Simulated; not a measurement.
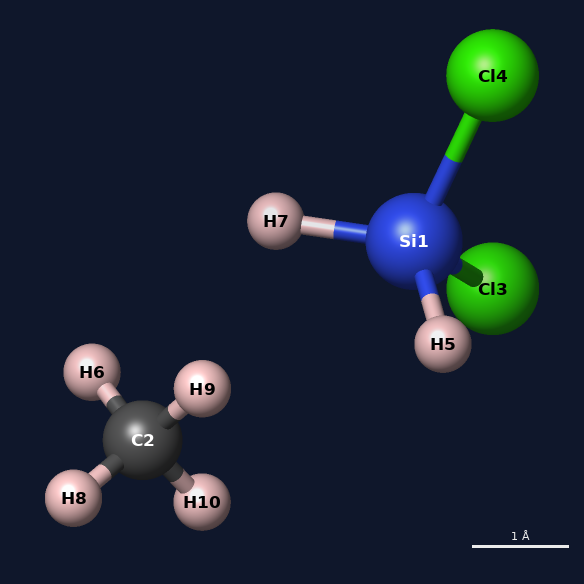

Numbered structure. The geometry was computed by an optimisation with PBE0-D4/def2-TZVP. No frequency run is at hand to confirm it as a minimum.

Q: How are the neighbours of atom 2 arranged?

A: C2 has 4 neighbours (H6 at 1.09, H8 at 1.09, H9 at 1.09, H10 at 1.09 Å); the arrangement is tetrahedral.

Q: How are the neighbours of atom 1 arranged?

A: Si1 has 4 neighbours (Cl3 at 2.04, Cl4 at 2.04, H5 at 1.47, H7 at 1.47 Å); the arrangement is tetrahedral.

Timing: the PBE0-D4/def2-TZVP run behind this (10 atoms in its input) took 23 s (wall time) on 4 threads of AMD EPYC 9R45. The host was shared, so the time is rough. The program was a development build.
